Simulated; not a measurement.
**Al$_{2}$O$_{3}$ (slab): density, localisation and related maps**

Input file:

```
crystal:
  lattice:
    - [4.759, 0.0, 0.0]
    - [-2.3795, 4.1214148966, 0.0]
    - [0.0, 0.0, 28.5008062667]
  atoms:
    - { symbol: Al, position: [0.0, 0.0, 0.3566624246] }
    - { symbol: Al, position: [0.6666666667, 0.3333333333, 0.5085996468] }
    - { symbol: Al, position: [0.6666666667, 0.3333333333, 0.4154317421] }
    - { symbol: Al, position: [0.3333333333, 0.6666666667, 0.5673689643] }
    - { symbol: Al, position: [0.0, 0.0, 0.4914003532] }
    - { symbol: Al, position: [0.0, 0.0, 0.5845682579] }
    - { symbol: Al, position: [0.6666666667, 0.3333333333, 0.6433375754] }
    - { symbol: Al, position: [0.6666666667, 0.3333333333, 0.2806938135] }
    - { symbol: Al, position: [0.3333333333, 0.6666666667, 0.3394631311] }
    - { symbol: Al, position: [0.3333333333, 0.6666666667, 0.4326310357] }
    - { symbol: O, position: [0.3063, 0.0, 0.3100784723] }
    - { symbol: O, position: [0.0, 0.3063, 0.3100784723] }
    - { symbol: O, position: [0.6937, 0.6937, 0.3100784723] }
    - { symbol: O, position: [0.9729666667, 0.3333333333, 0.4620156945] }
    - { symbol: O, position: [0.6666666667, 0.6396333333, 0.4620156945] }
    - { symbol: O, position: [0.3603666667, 0.0270333333, 0.4620156945] }
    - { symbol: O, position: [0.6396333333, 0.6666666667, 0.6139529166] }
    - { symbol: O, position: [0.3333333333, 0.9729666667, 0.6139529166] }
    - { symbol: O, position: [0.0270333333, 0.3603666667, 0.6139529166] }
    - { symbol: O, position: [0.6937, 0.0, 0.5379843055] }
    - { symbol: O, position: [0.0, 0.6937, 0.5379843055] }
    - { symbol: O, position: [0.3063, 0.3063, 0.5379843055] }
    - { symbol: O, position: [0.0270333333, 0.6666666667, 0.3860470834] }
    - { symbol: O, position: [0.3333333333, 0.3603666667, 0.3860470834] }
    - { symbol: O, position: [0.6396333333, 0.9729666667, 0.3860470834] }
    - { symbol: Al, position: [0.0, 0.0, 0.7193061865] }
    - { symbol: Al, position: [0.3333333333, 0.6666666667, 0.6605368689] }
    - { symbol: O, position: [0.3603666667, 0.3333333333, 0.6899215277] }
    - { symbol: O, position: [0.6666666667, 0.0270333333, 0.6899215277] }
    - { symbol: O, position: [0.9729666667, 0.6396333333, 0.6899215277] }
scf:
  occupations: { method: gaussian, width: 0.02 }
output:
  forces: true
  write_density: true
  write_potential: true
  elf: true
  volumetric_format: npy
hamiltonian:
  xc: r2scan
  pseudopotentials: { kind: paw, paw: { folder: soft_1 } }
efield:
  axis: 3
  dipole_correction: true
kpoints:
  mp_grid: { grid: [6, 6, 1] }
relax:
  f_tol: 0.008
```

Run with:

```sh
dft run input.yaml --threads 8 --pin off --max-ram 24576MiB --backend cpu --events-out ev --progress --plain --runs-dir out
```

The fields are those of the relaxed geometry.

PAW files of the earlier set (soft_1).

These are results of an electronic-structure code, DFT r2SCAN, scalar-relativistic, plane waves, PAW, not measurements.

In a PAW calculation such maps are meaningful between the atoms, not at the nuclei.

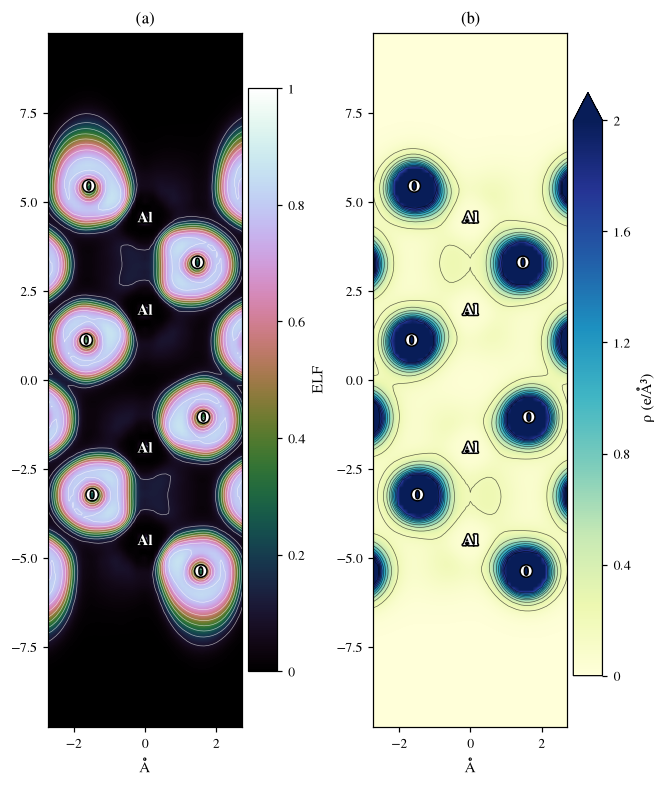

Figure 1. (a) ELF; (b) valence charge density (pseudo) on the (010) plane of the calculation cell, a cut from vacuum to vacuum.

Q: Interpret the plot.

A:
- The plane passes through Al and O nuclei.
- Al–O (1.80 Å): ρ at the midpoint is about 0.73 e/Å³; the ELF peaks at about 0.85 in the valence shell of O, 0.7 Å from its nucleus, and is about 0.80 at the midpoint.
- Al–O (1.86 Å): ρ is about 0.65 e/Å³ halfway; the ELF peaks at about 0.85 in the valence shell of O, 0.7 Å from its nucleus, and is about 0.80 at the midpoint.
- Al–O (1.95 Å): ρ at the midpoint is about 0.54 e/Å³; the ELF peaks at about 0.85 in the valence shell of O, 0.7 Å from its nucleus, and is about 0.75 at the midpoint.
- The density dies away to nearly zero in the vacuum.
- The ELF also peaks beside O, away from the bonds: lone-pair regions.

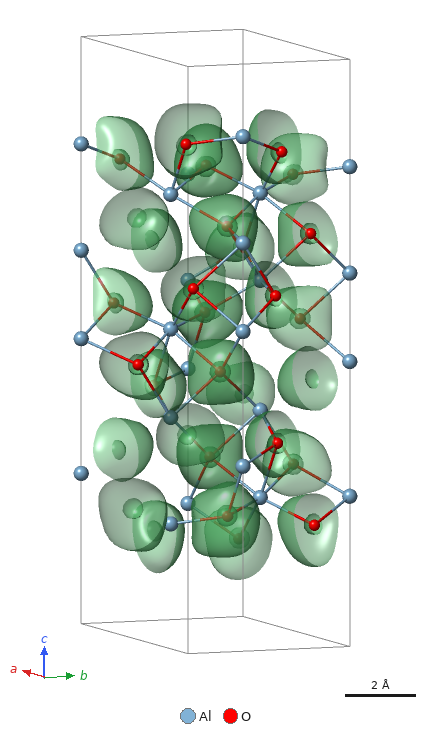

Figure 2. Isosurface of the electron localisation function at 0.6 (green), seen at an oblique angle. Core shells and regions of very low density are left out. Sticks mark near contacts.

Q: Where are the electrons localised?

A: The ELF exceeds this value in 18 regions on O in which the atom's valence shell and bonds are merged, counted in one cell of 30 atoms. Counts are for one cell; the picture repeats the cell along the surface. Along the contacts the grid gives the following. Al–O (1.69 Å): the ELF peaks at about 0.85 in the valence shell of O, 0.8 Å from its nucleus, and is about 0.85 at the midpoint.

Q: Metal or insulator at this level of theory?

A: It is gapped, with a Kohn–Sham gap of 5.5 eV on the k-point mesh, an upper bound to the gap of this method.

Timing: the r2SCAN relaxation behind this (30 atoms in its input) took 2.4 min of wall time on 8 threads of Intel Xeon Platinum 8259CL (Skylake/Cascade Lake), with a peak memory of 3.8 GiB. The host was shared, and the program was a development build.
